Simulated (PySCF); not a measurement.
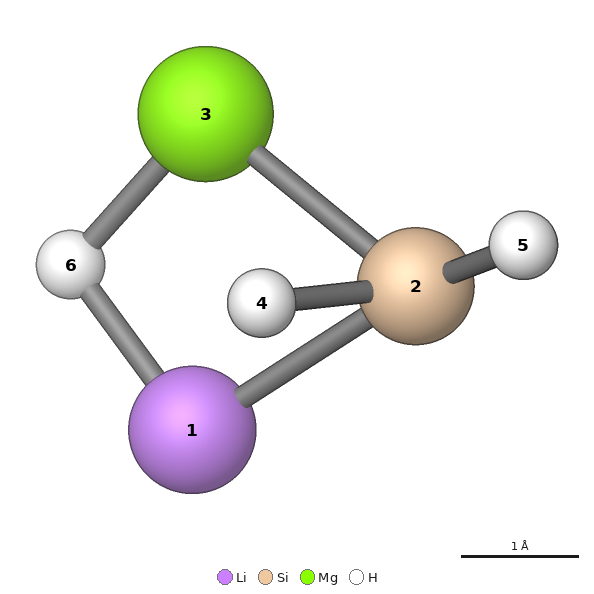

The view is orthographic, and the bar gives the scale. Computed geometry: PBE0-D4/def2-TZVP optimisation. No frequency run is at hand to confirm it as a minimum.

Reconstruct the coordinates (Å) as seen: x to the right, y up, z towards the viewer, origin at the mean of the atomic positions.

```xyz
6
H3LiMgSi
Li  -0.74  -1.34  -0.73
Si   1.18  -0.11   0.18
Mg  -0.62   1.37  -0.60
H   -0.14  -0.25   1.04
H    2.11   0.25   1.31
H   -1.79   0.08  -1.20
```

The PBE0-D4/def2-TZVP run behind this (6 atoms in its input) took 46 s of wall time on 2 threads of AMD EPYC 7B13. The host was shared with other jobs.
